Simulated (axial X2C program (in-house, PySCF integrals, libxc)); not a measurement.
# BhCl⁺: relativistic diatomic calculation

BhCl⁺, single determinant with M_S = 3/2 and |Λ| = 1 (not the lowest found). Computed at this level: PBE0, spin-free X2C-1e, Bh dyall-cv3z, Cl dyall-av3z (cores contracted) (axial X2C program (in-house, PySCF integrals, libxc)).

### The input
```
{"zs": [107, 17], "q": 1, "bas": ["dyall-cv3z", "dyall-av3z"], "levels": ["PBE0", "HF", "PW91"], "cc": true, "r0": 2.4, "thr": -1.0, "nmax": 90, "npts": 10, "nst": 2, "ntry": 6}
```

The line is the task of a batch: nuclear charges, charge, bases, the levels to run, a first guess of the distance and further settings. This report covers PBE0 without spin-orbit coupling. The log is that of the reference distance 2.213 Å.

The run was one of a batch that the task file lists, launched with:
```bash
python <driver script> task.json out
```

### Log
```
spin-free X2C-1e  PBE0
basis functions 283  fitting functions 1249  grid points 5081
iter        total energy     max residual
   1     -42020.786919967     1.33e+01
   2     -42025.925471223     5.50e-02
   3     -42025.892138357     9.36e-02
   4     -42025.984243230     7.09e-03
   5     -42025.985341207     1.59e-03
   6     -42025.985322997     1.69e-03
   7     -42025.985447042     4.34e-04
   8     -42025.985451472     1.55e-04
   9     -42025.985453834     8.45e-05
  10     -42025.985454696     2.67e-05
  11     -42025.985454805     1.18e-05
  12     -42025.985454828     2.30e-06
  13     -42025.985454828     4.47e-07
converged
one-electron -57526.18159575  Coulomb 15746.14628727  exact exchange -166.97222720  xc functional -513.94102203  nuclear repulsion 434.96310288
```

### The points of the curve

```
R (Å)    E (hartree)  dipole (D; origin at the first atom, positive when the second is positive)  highest filled (eV)  lowest empty (eV)
2.080  −42025.984702                                                                        1.34               −13.04             −10.95
2.147  −42025.987422                                                                        1.24               −13.08             −11.14
2.213  −42025.985455                                                                        1.14               −13.13             −11.32
2.291  −42025.978990                                                                        1.04               −13.19             −11.53
2.368  −42025.969598                                                                        0.96               −13.25             −11.71
```

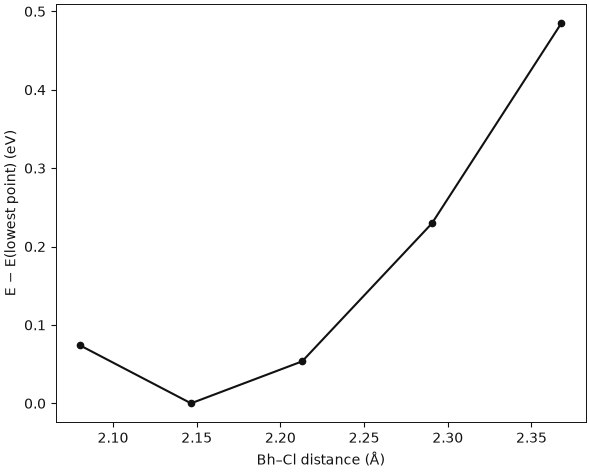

*Energy at 5 bond lengths, for one set of occupations held fixed; the line joins the points.*

A polynomial of degree 3 through 5 points gives rₑ = 2.148 Å, ωₑ = 500.8 cm⁻¹ and Bₑ = 0.1180 cm⁻¹. The minimum lies 2.64 eV below Bh⁺ + Cl, each computed as one determinant at the same level.

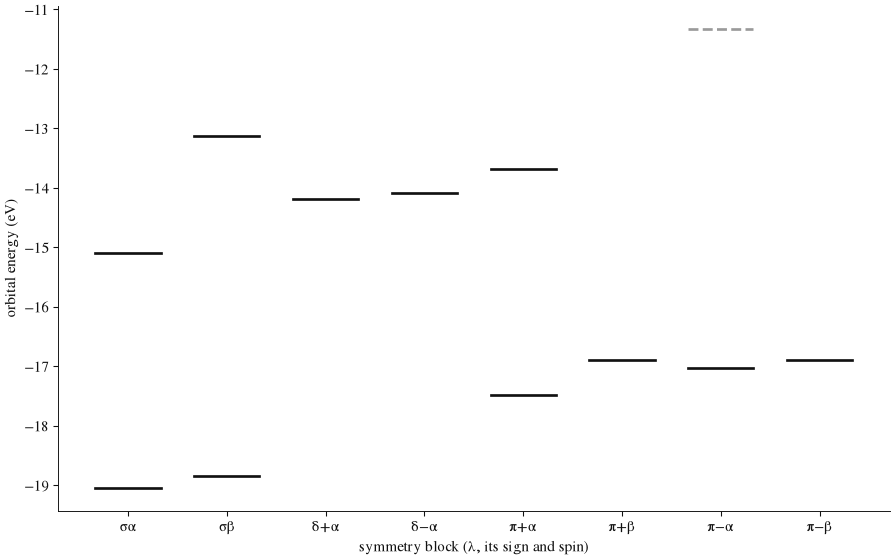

*Orbital energies near the frontier at 2.21 Å, filled (solid) and empty (dashed); a label such as π−α means λ = −1 and α spin.*

The highest filled orbital (σβ; 56 % Bh s, 26 % Bh d) lies at −13.13 eV, the lowest empty one (π−α; 70 % Bh d, 18 % Cl p) at −11.32 eV.

### Results in brief

- outcome: converged
- bond length rₑ: 2.148 Å
- ωₑ: 500.8 cm⁻¹
- energy at the minimum: −42025.98743 hartree
- depth below the fragments: 2.64 eV
- largest ⟨S²⟩ along the curve: 3.84
- hardware: 1 thread of Intel Xeon (Granite Rapids), 64 GiB of memory available, shared host
- wall time: 5.9 s

### Remarks

Caveats: 5 of the 10 points asked for were kept.
